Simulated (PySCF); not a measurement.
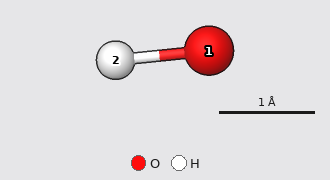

Fig. 1: The structure as given in the input (ball-and-stick view, seen at an oblique angle; atoms are numbered from 1 in the order of the input). Bond lengths as drawn: H–O 0.99 Å.

# Geometry relaxation of HO

The run: geometry relaxation of HO, multiplicity 2, SMILES [OH]. Method and program: HF/ma-def2-SVP, UHF (PySCF 2.14.0).

The atoms were displaced at random from an optimised geometry. Figures and captions count atoms from 1; the log counts them from 0 in places.

Log:
```
#|     Arguments passed to driver run_optimizer():      |#
customengine              <pyscf.geomopt.geometric_solver.PySCFEngine object>
maxiter                   50
----------------------------------------------------------
Custom engine selected.
Bonds will be generated from interatomic distances less than 1.20 times sum of covalent radii
6 internal coordinates being used (instead of 6 Cartesians)
Internal coordinate system (atoms numbered from 1):
Distance 1-2
Translation-X 1-2
Translation-Y 1-2
Translation-Z 1-2
Rotation-A 1-2
Rotation-B 1-2
Rotation-C 1-2
<class 'geometric.internal.Distance'> : 1
<class 'geometric.internal.TranslationX'> : 1
<class 'geometric.internal.TranslationY'> : 1
<class 'geometric.internal.TranslationZ'> : 1
<class 'geometric.internal.RotationA'> : 1
<class 'geometric.internal.RotationB'> : 1
<class 'geometric.internal.RotationC'> : 1
> ===== Optimization Info: ====
> Job type: Energy minimization
> Maximum number of optimization cycles: 50
> Initial / maximum trust radius (Angstrom): 0.100 / 0.300
> Convergence Criteria:
> Will converge when all 5 criteria are reached:
>  |Delta-E| < 1.00e-06
>  RMS-Grad  < 3.00e-04
>  Max-Grad  < 4.50e-04
>  RMS-Disp  < 1.20e-03
>  Max-Disp  < 1.80e-03
> === End Optimization Info ===

Geometry optimization cycle 1
Cartesian coordinates (Angstrom)
 Atom        New coordinates             dX        dY        dZ
   O   0.000000   0.000000   0.000000    0.000000  0.000000  0.000000
   H   0.989601   0.000000   0.000000    0.000000  0.000000  0.000000

WARN: Mole.unit (angstrom) is changed to Bohr

WARN: HOMO -0.427783984661341 >= LUMO -0.427783984661341

converged SCF energy = -75.3191584088841  <S^2> = 0.75635368  2S+1 = 2.0063436
--------------- SecondOrderUHF_Scanner gradients ---------------
         x                y                z
0 O    -0.0281740847     0.0000000000     0.0000000000
1 H     0.0281740847    -0.0000000000    -0.0000000000
----------------------------------------------
cycle 1: E = -75.3191584089  dE = -75.3192  norm(grad) = 0.0398442
Step    0 : Gradient = 2.817e-02/2.817e-02 (rms/max) Energy = -75.3191584089
Hessian Eigenvalues: 5.00000e-02 5.00000e-02 5.00000e-02 ... 5.00000e-02 5.00000e-02 4.95644e-01

Geometry optimization cycle 2
Cartesian coordinates (Angstrom)
 Atom        New coordinates             dX        dY        dZ
   O   0.015040  -0.000000  -0.000000    0.015040 -0.000000 -0.000000
   H   0.974561   0.000000   0.000000   -0.015040  0.000000  0.000000
converged SCF energy = -75.3199908085645  <S^2> = 0.75586717  2S+1 = 2.0058586
--------------- SecondOrderUHF_Scanner gradients ---------------
         x                y                z
0 O    -0.0001127818    -0.0000000000     0.0000000000
1 H     0.0001127818     0.0000000000    -0.0000000000
----------------------------------------------
cycle 2: E = -75.3199908086  dE = -0.0008324  norm(grad) = 0.000159498
Step    1 : Displace = 1.504e-02/1.504e-02 (rms/max) Trust = 1.000e-01 (=) Grad = 1.128e-04/1.128e-04 (rms/max) E (change) = -75.3199908086 (-8.324e-04) Quality = 1.040
Hessian Eigenvalues: 5.00000e-02 5.00000e-02 5.00000e-02 ... 5.00000e-02 5.00000e-02 4.93660e-01

Geometry optimization cycle 3
Cartesian coordinates (Angstrom)
 Atom        New coordinates             dX        dY        dZ
   O   0.015101  -0.000000  -0.000000    0.000060  0.000000 -0.000000
   H   0.974500   0.000000   0.000000   -0.000060 -0.000000  0.000000
converged SCF energy = -75.3199908200492  <S^2> = 0.75586575  2S+1 = 2.0058572
--------------- SecondOrderUHF_Scanner gradients ---------------
         x                y                z
0 O     0.0000122297    -0.0000000000    -0.0000000000
1 H    -0.0000122297     0.0000000000     0.0000000000
----------------------------------------------
cycle 3: E = -75.31999082  dE = -1.14847e-08  norm(grad) = 1.72954e-05
```

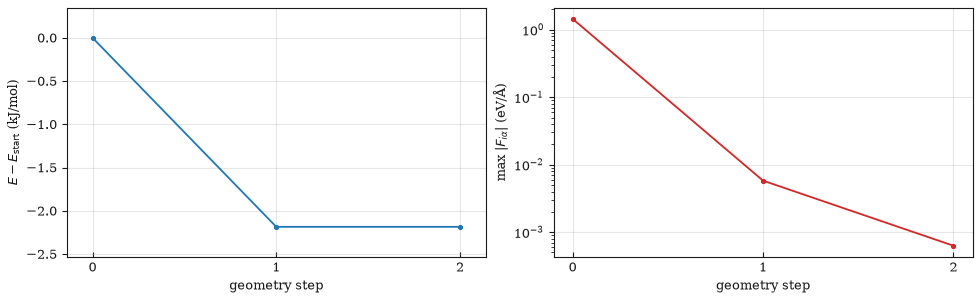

Fig. 2: Progress of the relaxation, step by step (steps are counted from 0).

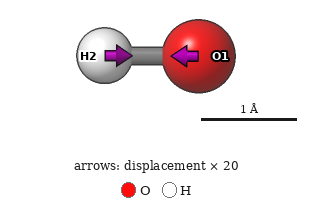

Fig. 3: The starting structure with the displacements as pink arrows, magnified 20 times (ball-and-stick view, seen at a tilt). The two geometries are laid on each other by the best rigid fit. The energy falls by 2.19 kJ/mol in 2 geometry steps. The largest force component goes from 1.4 to 0.00063 eV/Å. The largest moves after the best rigid fit, 0.015 Å, are those of O1 and H2. By element the largest moves are H 0.015 Å, O 0.015 Å. Distances before and after: O1–H2 0.990 → 0.959 Å. (Atoms are counted from 1 in the order of the input.)

```
Step    2 : Displace = 6.045e-05/6.045e-05 (rms/max) Trust = 1.414e-01 (+) Grad = 1.223e-05/1.223e-05 (rms/max) E (change) = -75.3199908200 (-1.148e-08) Quality = 0.891
Hessian Eigenvalues: 5.00000e-02 5.00000e-02 5.00000e-02 ... 5.00000e-02 5.00000e-02 4.93660e-01
Converged! =D

converged: True
O           0.01510057       -0.00000000       -0.00000000
H           0.97450043        0.00000000        0.00000000

WARN: HOMO -0.431723276265773 >= LUMO -0.431723276265773

converged SCF energy = -75.3199908200446  <S^2> = 0.75586499  2S+1 = 2.0058564
E = -75.3199908200 Eh
Dipole moment(X, Y, Z, Debye):  1.99226,  0.00000, -0.00000
 ** Mulliken pop       alpha | beta **
pop of  0 O 1s        0.99592 | 0.99602
pop of  0 O 2s        0.58955 | 0.54842
pop of  0 O 3s        0.37489 | 0.38839
pop of  0 O 4s        0.04448 | 0.04885
pop of  0 O 2px       0.46433 | 0.42956
pop of  0 O 2py       0.59829 | 0.56064
pop of  0 O 2pz       0.62758 | 0.00974
pop of  0 O 3px       0.25221 | 0.24740
pop of  0 O 3py       0.37207 | 0.37912
pop of  0 O 3pz       0.35810 | 0.00658
pop of  0 O 4px       0.01945 | 0.02588
pop of  0 O 4py       0.02923 | 0.04282
pop of  0 O 4pz       0.01389 | 0.00074
pop of  0 O 3dxy      0.00041 | 0.00034
pop of  0 O 3dyz      0.00002 | 0.00002
pop of  0 O 3dz^2     0.00138 | 0.00191
pop of  0 O 3dxz      0.00042 | 0.00001
pop of  0 O 3dx2-y2    0.00360 | 0.00363
pop of  1 H 1s        0.30397 | 0.35045
pop of  1 H 2s       -0.04979 | -0.04053
In total             5.00000 | 4.00000
 ** Mulliken atomic charges   ( Nelec_alpha | Nelec_beta ) **
charge of  0O =     -0.43591  (     4.74582      3.69009 )
charge of  1H =      0.43591  (     0.25418      0.30991 )
```

Trajectory as extended XYZ (Å, eV, eV/Å), 3 frames, from step=0 to step=2:
```
2
Properties=species:S:1:pos:R:3:forces:R:3 step=0 energy=-2049.53871
O     0.0000    0.0000    0.0000    1.4488   0.0000   0.0000
H     0.9896    0.0000    0.0000   -1.4488   0.0000   0.0000
2
Properties=species:S:1:pos:R:3:forces:R:3 step=1 energy=-2049.56136
O     0.0150    0.0000    0.0000    0.0058   0.0000   0.0000
H     0.9746    0.0000    0.0000   -0.0058   0.0000   0.0000
2
Properties=species:S:1:pos:R:3:forces:R:3 step=2 energy=-2049.56136
O     0.0151    0.0000    0.0000   -0.0006   0.0000   0.0000
H     0.9745    0.0000    0.0000    0.0006   0.0000   0.0000
```

This output came from the following input.

Input (input.py):
```python
from pyscf import gto, scf
from pyscf.geomopt.geometric_solver import kernel as optimise

mol = gto.M(
    atom='''
O
H 1 0.989601
''',
    spin=1,
    basis='ma-def2-svp',
    max_memory=1860,
    verbose=3,
)

myscf = scf.UHF(mol)
myscf.max_cycle = 100
myscf = myscf.newton()
converged, mol_eq = optimise(myscf, maxsteps=50)
print('converged:', converged)
print(mol_eq.tostring())

myscf.reset(mol_eq)
mol = mol_eq
myscf.kernel()
e_final = myscf.e_tot
print('E = %.10f Eh' % e_final)
dip = myscf.dip_moment()
pop, q = myscf.mulliken_pop()
```

Run as:
```bash
OMP_NUM_THREADS=1 python input.py
```

Key numbers:

| quantity | value |
| --- | --- |
| outcome | converged |
| total energy | −75.319991 hartree |
| basis functions | 20 |
| ⟨S²⟩ | 0.756 |
| dipole moment | 1.99 D |
| hardware | 1 thread of Arm Neoverse V1, 24 GiB of memory available, shared host |
| wall time | 1 s |
| peak memory | 0.13 GiB |
